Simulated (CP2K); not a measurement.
# C 1s spectrum of toluene

Toluene (C₇H₈) as a free molecule: its C 1s excitations, computed by linear-response time-dependent DFT in CP2K (PBE with 45 % exact exchange, aug-cc-pVDZ basis) at a relaxed geometry; the core level is corrected by the GW2X method. Each line is drawn as a Gaussian of 0.5 eV full width. Dashed lines mark the ionisation thresholds.

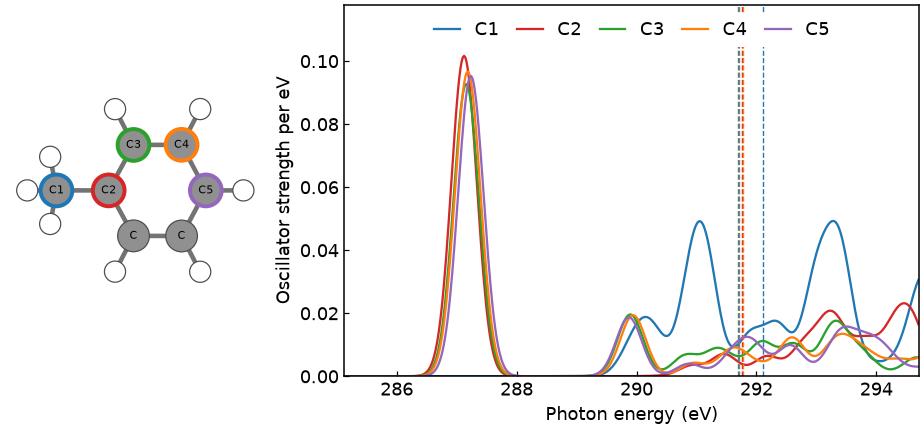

The first maxima lie at 287.1 eV for C2 (bonded to three C), 287.2 eV for C3 (bonded to two C and H), 287.2 eV for C4 (bonded to two C and H), 287.2 eV for C5 (bonded to two C and H) and 290.1 eV for C1 (bonded to C and three H). The level of C1 is the deepest: its ionisation energy, 292.1 eV, exceeds that of C3 by 0.4 eV. C3 and C4 stand for several atoms each with the same bonds; the curves are for one atom. Against measured spectra such C 1s lines come out up to 2.5 eV too high, by how much varies from molecule to molecule. Vibrations aren't included. Past the threshold the finite basis replaces the continuum by separate lines, which shouldn't be read one by one.

The run (CP2K, core-level spectrum, PBEh(45%), all-electron, C7H8, 15 atoms, basis aug-cc-pVDZ) took 30 s on 4 threads of Arm Neoverse V2, shared host.
